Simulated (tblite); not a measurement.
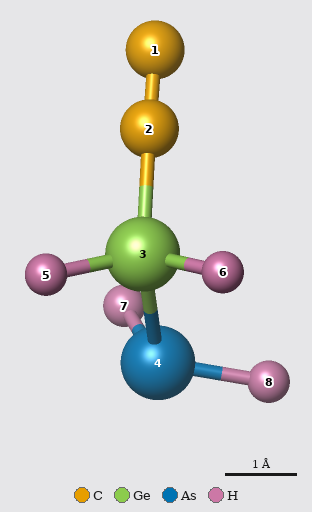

C$_{2}$H$_{4}$AsGe (multiplicity 2), before the relaxation. The picture is a ball-and-stick view, seen from a free direction.

Level of theory: GFN2-xTB geometry optimisation, gas phase in tblite.

```xyz
8

C    -1.6794    2.3607    0.1658
C    -1.3128    1.2123    0.0929
Ge   -0.6898   -0.5848   -0.0008
As    1.6804   -0.5734   -0.3899
H    -1.3165   -1.3401   -1.1921
H    -0.9775   -1.3214    1.3185
H     1.9661    0.8101   -1.0855
H     2.3385   -0.5540    1.0666
```

Predict the outcome.

Over 79 geometry steps the energy falls by 0.538 eV. The atom that moves furthest after the best rigid fit is H8 (0.80 Å). By element the largest moves are H 0.80 Å, As 0.30 Å, C 0.26 Å, Ge 0.16 Å. Some distances before and after: As4–H8 1.598 → 1.500 Å, As4–H7 1.575 → 1.500 Å, Ge3–H5 1.544 → 1.523 Å, C2–Ge3 1.904 → 1.922 Å. Bond angles that change, for instance: H7–As4–H8 108.5° → 89.7°, Ge3–As4–H7 104.8° → 91.0°, As4–Ge3–H5 106.1° → 114.8°. Among other motions, groups turn about Ge3–As4 by about 30°.

The structure at the end:

```xyz
8

C    -1.5664    2.2714    0.3764
C    -1.1020    1.1767    0.2157
Ge   -0.5519   -0.6473   -0.0351
As    1.8346   -0.7699   -0.2325
H    -1.3199   -1.1585   -1.2470
H    -1.1364   -1.4297    1.1337
H     1.8451    0.4043   -1.1659
H     2.0058    0.1625    0.9302
```

The end point in the same view:

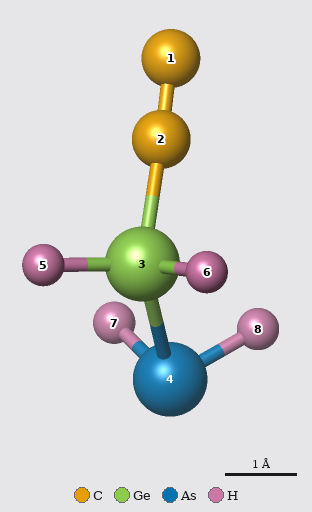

Time and hardware: the GFN2-xTB geometry optimisation behind this (8 atoms in its input) needed 0.48 s (wall time) on one thread of Arm Neoverse N1, with a peak memory of 0.18 GiB. The host was shared, so the time is rough.
